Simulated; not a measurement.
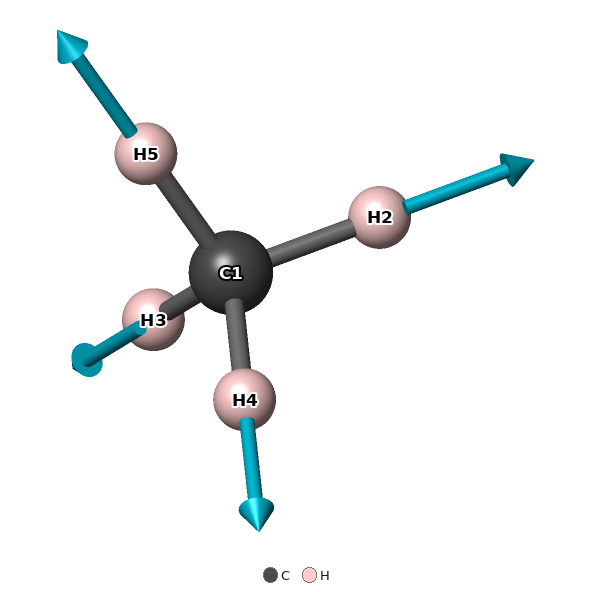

The arrows show one normal mode. Harmonic vibrations computed with RKS PBE0-D4/def2-TZVP at a stationary point of the same level.

**What kind of motion is it?**

Mostly in-phase stretching of 4 C–H bonds.

**At what wavenumber does it lie?**

3047 cm⁻¹; it is mode 6 of 9 counted from the lowest.

Timing: the PBE0-D4/def2-TZVP vibrational analysis behind this (5 atoms in its input) took 2.3 s of wall time on 4 threads of Intel Xeon Platinum 8488C. The host was shared, so the time is rough. The program was a development build.
